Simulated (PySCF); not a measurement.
C₇H₁₀NPSi

Input file:

```
{"job": {"kind": "nmr", "xc": "PBE0", "basis": "pcSseg-1"}, "charge": 0, "multiplicity": 1}
Si     3.528029     0.275257    -0.147540
N      1.949341     0.890173    -0.031164
P      0.490202     0.377406     0.003646
C     -0.213525    -0.636508    -1.355414
C     -1.506013    -0.913064    -1.184121
C     -2.189700    -0.375907     0.076030
C     -2.042146     1.149048     0.079107
C     -0.809568     1.654030     0.046731
C     -1.436391    -0.924371     1.291081
C     -0.136217    -0.649179     1.391062
H      3.752549    -0.554643    -1.384035
H      3.911211    -0.605056     1.011966
H      4.518507     1.395491    -0.188944
H      0.393932    -0.951544    -2.206251
H     -2.098562    -1.498157    -1.893616
H     -3.245890    -0.666991     0.104312
H     -2.946301     1.763493     0.107878
H     -0.548765     2.714008     0.044700
H     -1.988717    -1.514556     2.028240
H      0.519141    -0.969802     2.203498
```

Command:

```sh
OMP_NUM_THREADS=1 python probes_run.py task.json out
```

Geometry: PBE0-D3(BJ)/def2-SVP.

Theory: PBE0/pcSseg-1, SCF density, gas phase, non-relativistic in PySCF.

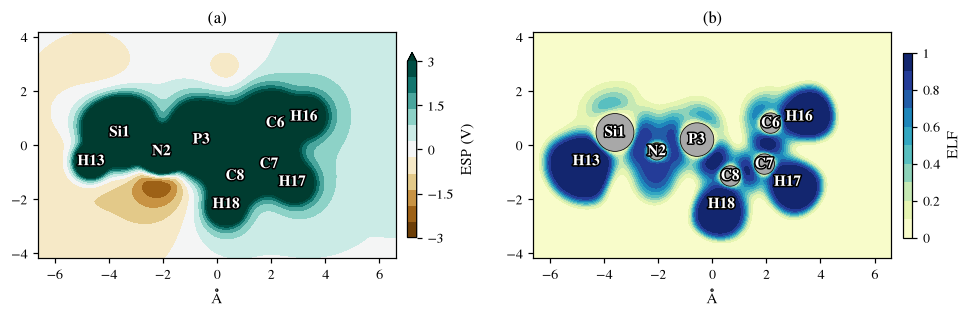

Figure 1. (a) electrostatic potential; (b) ELF on the plane of atoms C7, C6 and H16. Grey discs cover the atomic cores in the ELF map.

> Interpret the plot.

The section cuts through Si, N, P, C and H sites.
C–C (1.33 Å): the ELF peaks at about 0.90 between the atoms; a multiple bond.
P–N (1.55 Å): the ELF peaks at about 0.85 between the atoms (a polar covalent bond).
Si–N (1.70 Å): the ELF peaks at about 0.90 between the atoms, as expected for a polar covalent bond.
C–P (1.82 Å): the ELF peaks at about 0.95 between the atoms (a covalent bond).
C–H (1.09 Å): the ELF climbs to about 1 towards the hydrogen, as it does in any bond to H: an ordinary covalent bond to hydrogen.
The ELF also peaks beside N2, away from the bonds: lone-pair regions.
In this plane, outside the dense part of the molecule, the potential is most negative (−2.4 V) near N2.

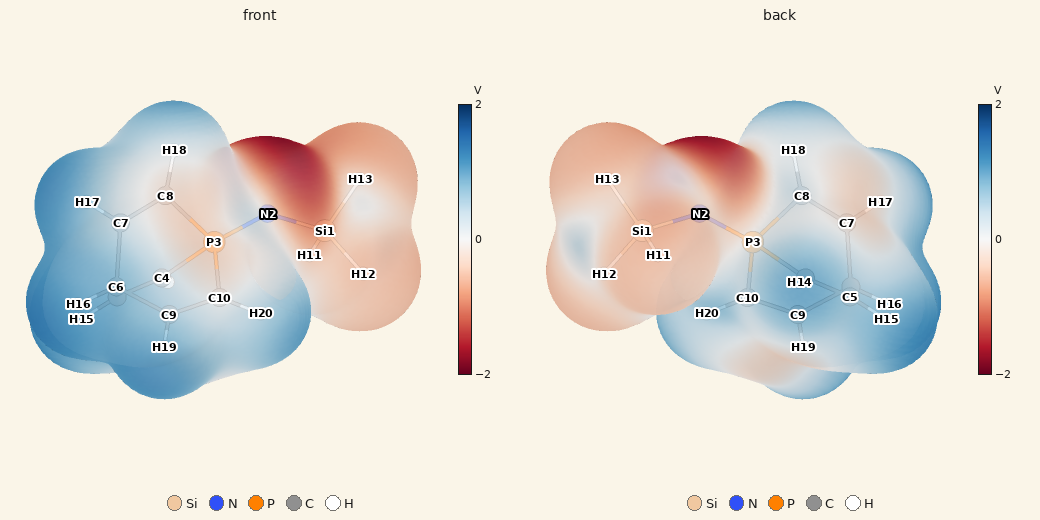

Figure 2. The electrostatic potential painted on the density surface at 0.002 e/bohr³, seen from the front and from behind; the colour scale runs from red (negative) to blue (positive).

> Where is the surface potential most negative and most positive?

The most negative region (about −1.8 V) lies over N2, the most positive (about +1.4 V) over H16. N2 is a likely acceptor of a hydrogen bond.

Time and hardware: the PBE0/pcSseg-1 NMR shielding run behind this (20 atoms in its input) took 75 s of wall time on one thread of Intel Xeon Platinum 8375C, with a peak memory of 1.1 GiB. The host was shared with other jobs, which can slow a run.
